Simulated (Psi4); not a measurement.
Run report: Si$_{3}$H$_{8}$, property calculation

System: Si$_{3}$H$_{8}$.
Method: wB97M-V/def2-TZVP, RKS (Psi4 1.11).

The geometry comes from this level: PBE0-D4/def2-TZVP.

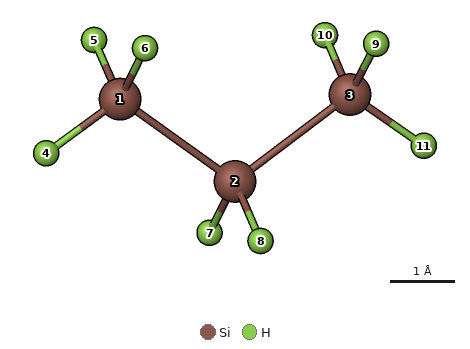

The structure as given in the input (ball-and-stick view, seen at a tilt; atoms are numbered from 1 in the order of the input).

Key numbers

```tsv
quantity	value
outcome	converged
total energy	−873.198446 hartree
basis functions	159
HOMO	−10.01 eV
LUMO	1.47 eV
dipole moment	0.10 D
hardware	1 thread of AMD EPYC (Zen 5), 24 GiB of memory available, shared host
wall time	2 min
peak memory	1.3 GiB
```

Input (calc.inp)
```
memory 1600 mb

molecule {
  0 1
  Si    -1.292570     1.366730    -0.525270
  Si    -0.462570    -0.807300    -0.296320
  Si     1.631930    -0.774400     0.742750
  H     -2.625850     1.367720    -1.185120
  H     -0.354030     2.180440    -1.344070
  H     -1.422540     2.000090     0.814640
  H     -0.343400    -1.440160    -1.640160
  H     -1.410380    -1.620800     0.516390
  H      1.515950    -0.154940     2.090430
  H      2.583820     0.031780    -0.068050
  H      2.179610    -2.149160     0.894770
  symmetry c1
}

set {
  basis def2-TZVP
  puream true
  scf_type df
  dft_radial_points 99
  dft_spherical_points 590
}

E, wfn = energy('wb97m-v', return_wfn=True)
oeprop(wfn, 'DIPOLE', 'QUADRUPOLE', 'MULLIKEN_CHARGES', 'LOWDIN_CHARGES', title='WB97M-V')
```

Command:
```bash
psi4 -n 1 calc.inp calc.out
```

Log
```
Psi4 1.11 release

   => Loading Basis Set <=

    Name: DEF2-TZVP
    Role: ORBITAL
    Keyword: BASIS

         ---------------------------------------------------------
                                   SCF
                              RKS Reference
                        1 Threads,   1525 MiB Core
         ---------------------------------------------------------

  ==> Geometry <==

    Molecular point group: c1
    Full point group: C1

    Geometry (in Angstrom), charge = 0, multiplicity = 1:

       Center              X                  Y                   Z               Mass
    ------------   -----------------  -----------------  -----------------  -----------------
         SI          -1.256448996121     1.429751358262    -0.502156879861    27.976926534650
         SI          -0.426448996121    -0.744278641738    -0.273206879861    27.976926534650
         SI           1.668051003879    -0.711378641738     0.765863120139    27.976926534650
         H           -2.589728996121     1.430741358262    -1.162006879861     1.007825032230
         H           -0.317908996121     2.243461358262    -1.320956879861     1.007825032230
         H           -1.386418996121     2.063111358262     0.837753120139     1.007825032230
         H           -0.307278996121    -1.377138641738    -1.617046879861     1.007825032230
         H           -1.374258996121    -1.557778641738     0.539503120139     1.007825032230
         H            1.552071003879    -0.091918641738     2.113543120139     1.007825032230
         H            2.619941003879     0.094801358262    -0.044936879861     1.007825032230
         H            2.215731003879    -2.086138641738     0.917883120139     1.007825032230

  Running in c1 symmetry.

  Rotational constants: A =      0.30340  B =      0.06740  C =      0.05852 [cm^-1]
  Rotational constants: A =   9095.55753  B =   2020.46162  C =   1754.38262 [MHz]
  Nuclear repulsion =  193.117837117706443

  Charge       = 0
  Multiplicity = 1
  Electrons    = 50
  Nalpha       = 25
  Nbeta        = 25

  ==> Algorithm <==

  SCF Algorithm Type is DF.
  DIIS enabled.
  MOM disabled.
  Fractional occupation disabled.
  Guess Type is SAD.
  Energy threshold   = 1.00e-06
  Density threshold  = 1.00e-06
  Integral threshold = 1.00e-12

  ==> Primary Basis <==

  Basis Set: DEF2-TZVP
    Blend: DEF2-TZVP
    Number of shells: 71
    Number of basis functions: 159
    Number of Cartesian functions: 174
    Spherical Harmonics?: true
    Max angular momentum: 3

  ==> DFT Potential <==

   => LibXC <=

    Version 7.1.2

   => Composite Functional: WB97M-V <=

    wB97M-V Hyb-GGA Exchange-Correlation Functional

    Deriv               =              1
    GGA                 =           TRUE
    Meta                =           TRUE

    Exchange Hybrid     =           TRUE
    MP2 Hybrid          =          FALSE

   => Exchange-Correlation Functionals <=

    1.0000   wB97M-V exchange-correlation functional

   => Exact (HF) Exchange <=

    0.8500            HF,LR [omega = 0.3000]
    0.1500               HF

   => LibXC Density Thresholds  <==

    XC_HYB_MGGA_XC_WB97M_V:  1.00E-13

   => VV10 Non-Local Parameters <=

    VV10 B              =     6.0000E+00
    VV10 C              =     1.0000E-02

   => Molecular Quadrature <=

    Radial Scheme          =       TREUTLER
    Pruning Scheme         =           NONE
    Nuclear Scheme         =       TREUTLER

    Blocking Scheme        =         OCTREE
    BS radius alpha        =              1
    Pruning alpha          =              1
    Radial Points          =             99
    Spherical Points       =            590
    Total Points           =         608811
    Total Blocks           =           4279
    Max Points             =            256
    Max Functions          =            151
    Weights Tolerance      =       1.00E-15

   => Loading Basis Set <=

    Name: (DEF2-TZVP AUX)
    Role: JKFIT
    Keyword: DF_BASIS_SCF

  ==> Integral Setup <==

  DFHelper Memory: AOs need 0.293 GiB; user supplied 0.293 GiB.
  SCF_SUBTYPE=INCORE selected. In-core MEM_DF algorithm will be used.
  Using in-core AOs.

  ==> MemDFJK: Density-Fitted J/K Matrices <==

    J tasked:                   Yes
    K tasked:                   Yes
    wK tasked:                  Yes
    Omega:                3.000E-01
    Memory [MiB]:               299
    Algorithm:                 Core
    Schwarz Cutoff:           1E-12
    Mask sparsity (%):       4.3986
    Fitting Condition:        1E-10

   => Auxiliary Basis Set <=

  Basis Set: (DEF2-TZVP AUX)
    Blend: DEF2-UNIVERSAL-JKFIT
    Number of shells: 162
    Number of basis functions: 528
    Number of Cartesian functions: 625
    Spherical Harmonics?: true
    Max angular momentum: 4

  Cached 14.3% of DFT collocation blocks in 0.696 [GiB].

  Minimum eigenvalue in the overlap matrix is 1.6201364697E-03.
  Reciprocal condition number of the overlap matrix is 2.9780104172E-04.
    Using symmetric orthogonalization.

  ==> Pre-Iterations <==

  SCF Guess: Superposition of Atomic Densities via on-the-fly atomic UHF (no occupation information).

   -------------------------
    Irrep   Nso     Nmo
   -------------------------
     A        159     159
   -------------------------
    Total     159     159
   -------------------------

  ==> Iterations <==

                           Total Energy        Delta E     RMS |[F,P]|

   @DF-RKS iter SAD:  -872.49733516199808   -8.72497e+02   0.00000e+00
   @DF-RKS iter   1:  -873.14458445021535   -6.47249e-01   2.53451e-03 ADIIS/DIIS
   @DF-RKS iter   2:  -873.18852686838648   -4.39424e-02   1.23264e-03 ADIIS/DIIS
   @DF-RKS iter   3:  -873.19781764259255   -9.29077e-03   1.10563e-04 ADIIS/DIIS
   @DF-RKS iter   4:  -873.19839884036389   -5.81198e-04   3.53428e-05 DIIS
   @DF-RKS iter   5:  -873.19844317452703   -4.43342e-05   8.92091e-06 DIIS
   @DF-RKS iter   6:  -873.19844555208192   -2.37755e-06   1.84269e-06 DIIS
   @DF-RKS iter   7:  -873.19844563550350   -8.34216e-08   3.53511e-07 DIIS
  Energy and wave function converged.

  ==> Post-Iterations <==

   Electrons on quadrature grid:
      Ntotal   =   49.9999973944 ; deviation = -2.606e-06

    Orbital Energies [Eh]
    ---------------------

    Doubly Occupied:

       1A    -66.403180     2A    -66.403178     3A    -66.400280
       4A     -5.440384     5A     -5.440381     6A     -5.438108
       7A     -3.753883     8A     -3.753867     9A     -3.753656
      10A     -3.753655    11A     -3.753616    12A     -3.753613
      13A     -3.751487    14A     -3.751346    15A     -3.751343
      16A     -0.698140    17A     -0.651225    18A     -0.597578
      19A     -0.471433    20A     -0.458356    21A     -0.446692
      22A     -0.445671    23A     -0.430937    24A     -0.397264
      25A     -0.367796

    Virtual:

      26A      0.054014    27A      0.069119    28A      0.069677
      29A      0.069784    30A      0.085538    31A      0.095176
      32A      0.126633    33A      0.127453    34A      0.130805
      35A      0.157235    36A      0.186339    37A      0.196018
      38A      0.208230    39A      0.213792    40A      0.221436
      41A      0.241249    42A      0.246747    43A      0.256693
      44A      0.263164    45A      0.279952    46A      0.280137
      47A      0.352121    48A      0.356626    49A      0.365060
      50A      0.371772    51A      0.376806    52A      0.377511
      53A      0.398518    54A      0.404275    55A      0.427109
      56A      0.427896    57A      0.443505    58A      0.445443
      59A      0.492590    60A      0.513114    61A      0.533110
      62A      0.539928    63A      0.542017    64A      0.576829
      65A      0.622083    66A      0.645427    67A      0.673779
      68A      0.709344    69A      0.730415    70A      0.761813
      71A      0.931140    72A      0.950167    73A      0.950861
      74A      0.959810    75A      0.972890    76A      0.987158
      77A      1.001221    78A      1.023955    79A      1.029139
      80A      1.064295    81A      1.064672    82A      1.075092
      83A      1.091445    84A      1.103868    85A      1.113289
      86A      1.123830    87A      1.129268    88A      1.132992
      89A      1.139778    90A      1.154734    91A      1.164481
      92A      1.187677    93A      1.209407    94A      1.214879
      95A      1.223623    96A      1.245326    97A      1.263628
      98A      1.275652    99A      1.278879   100A      1.331376
     101A      1.360499   102A      1.373387   103A      1.427457
     104A      1.427534   105A      1.431171   106A      1.446281
     107A      1.458831   108A      1.592711   109A      1.621532
     110A      1.627733   111A      1.656432   112A      1.685407
     113A      1.707745   114A      1.816744   115A      1.924902
     116A      1.928786   117A      1.938345   118A      1.946461
     119A      1.950551   120A      1.975765   121A      1.983113
     122A      1.987728   123A      1.992979   124A      2.010189
     125A      2.043764   126A      2.061558   127A      2.078143
     128A      2.078738   129A      2.081348   130A      2.110637
     131A      2.119042   132A      2.293095   133A      2.344448
     134A      2.348786   135A      2.355905   136A      2.383123
     137A      2.391397   138A      2.393559   139A      2.406593
     140A      2.588671   141A      2.690962   142A      2.743164
     143A      2.824256   144A      2.875835   145A      2.900278
     146A      2.908117   147A      2.928198   148A      6.289228
     149A      6.294372   150A      6.303604   151A      6.320171
     152A      6.340254   153A      6.365422   154A      6.380223
     155A      6.484027   156A      6.523895   157A     10.569283
     158A     10.766501   159A     10.779722

    Final Occupation by Irrep:
              A
    DOCC [    25 ]
    NA   [    25 ]
    NB   [    25 ]

  @DF-RKS Final Energy:  -873.19844563550350

   => Energetics <=

    Nuclear Repulsion Energy =            193.1178371177064435
    One-Electron Energy =               -1593.1988335420498970
    Two-Electron Energy =                 576.2025782870590547
    DFT Exchange-Correlation Energy =     -49.5244409129904142
    Empirical Dispersion Energy =           0.0000000000000000
    VV10 Nonlocal Energy =                  0.2044134147713758
    Total Energy =                       -873.1984456355035036

Computation Completed

Properties will be evaluated at   0.000000,   0.000000,   0.000000 [a0]

Properties computed using the SCF density matrix

 Multipole Moments:

 ------------------------------------------------------------------------------------
     Multipole            Electronic (a.u.)      Nuclear  (a.u.)        Total (a.u.)
 ------------------------------------------------------------------------------------

 L = 1.  Multiply by 2.5417464519 to convert [e a0] to [Debye]
 Dipole X            :         -0.4043399            0.3860525           -0.0182874
 Dipole Y            :         -0.7054970            0.6736078           -0.0318892
 Dipole Z            :         -0.2587129            0.2470364           -0.0116765
 Magnitude           :                                                    0.0385706

 ------------------------------------------------------------------------------------

	total time  =        120 seconds =       2.00 minutes

Properties will be evaluated at   0.000000,   0.000000,   0.000000 [a0]

Properties computed using the WB97M-V density matrix

 Multipole Moments:

 ------------------------------------------------------------------------------------
     Multipole            Electronic (a.u.)      Nuclear  (a.u.)        Total (a.u.)
 ------------------------------------------------------------------------------------

 L = 1.  Multiply by 2.5417464519 to convert [e a0] to [Debye]
 Dipole X            :         -0.4043399            0.3860525           -0.0182874
 Dipole Y            :         -0.7054970            0.6736078           -0.0318892
 Dipole Z            :         -0.2587129            0.2470364           -0.0116765
 Magnitude           :                                                    0.0385706

 L = 2.  Multiply by 1.3450342976 to convert [e a0^2] to [Debye ang]
 Quadrupole XX       :       -351.1777921          316.0258282          -35.1519639
 Quadrupole XY       :        166.3371673         -166.2339316            0.1032357
 Quadrupole XZ       :       -127.2633714          127.0185819           -0.2447896
 Quadrupole YY       :       -261.9091999          226.7195964          -35.1896036
 Quadrupole YZ       :         65.9150383          -65.9099604            0.0050778
 Quadrupole ZZ       :       -123.3282019           88.5674528          -34.7607491
 Traceless XX        :       -105.7060608          105.5882024           -0.1178584
 Traceless YY        :        -16.4374686           16.2819706           -0.1554980
 Traceless ZZ        :        122.1435294         -121.8701730            0.2733564

 ------------------------------------------------------------------------------------
  Mulliken Charges: (a.u.)
   Center  Symbol    Alpha    Beta     Spin     Total
       1    SI     6.93607  6.93607  0.00000  0.12786
       2    SI     6.96215  6.96215  0.00000  0.07570
       3    SI     6.93607  6.93607  0.00000  0.12786
       4     H     0.52107  0.52107  0.00000 -0.04215
       5     H     0.52143  0.52143  0.00000 -0.04285
       6     H     0.52143  0.52143  0.00000 -0.04286
       7     H     0.51892  0.51892  0.00000 -0.03784
       8     H     0.51892  0.51892  0.00000 -0.03785
       9     H     0.52143  0.52143  0.00000 -0.04286
      10     H     0.52143  0.52143  0.00000 -0.04286
      11     H     0.52107  0.52107  0.00000 -0.04215

   Total alpha = 25.00000, Total beta = 25.00000, Total charge = -0.00000

  Lowdin Charges: (a.u.)
   Center  Symbol    Alpha    Beta     Spin     Total
       1    SI     6.93665  6.93665  0.00000  0.12671
       2    SI     6.98404  6.98404  0.00000  0.03191
       3    SI     6.93665  6.93665  0.00000  0.12670
       4     H     0.51956  0.51956  0.00000 -0.03913
       5     H     0.51915  0.51915  0.00000 -0.03829
       6     H     0.51915  0.51915  0.00000 -0.03830
       7     H     0.51347  0.51347  0.00000 -0.02693
       8     H     0.51347  0.51347  0.00000 -0.02694
       9     H     0.51915  0.51915  0.00000 -0.03830
      10     H     0.51915  0.51915  0.00000 -0.03830
      11     H     0.51956  0.51956  0.00000 -0.03913

  Total alpha = 25.00000, Total beta = 25.00000, Total charge = -0.00000

    Psi4 run time: 0:02:00.22
```

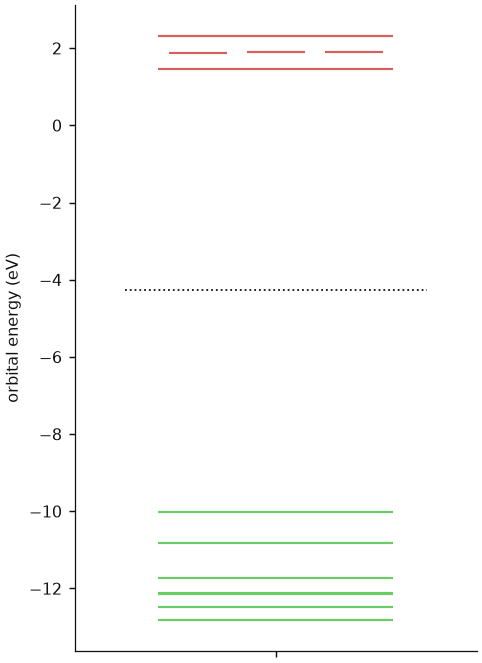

Orbital energies near the frontier; the dotted line parts filled from empty levels, and levels within 0.02 eV of each other stand side by side. Highest filled −10.01 eV, lowest empty 1.47 eV, 11.48 eV apart.

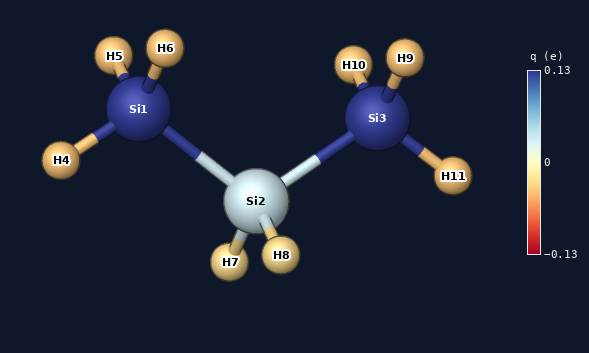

Löwdin charges, as the colour of each atom (ball-and-stick view, seen at a tilt; atoms are numbered from 1 in the order of the input). By element: Si +0.03 to +0.13 and H −0.04 to −0.03 e.
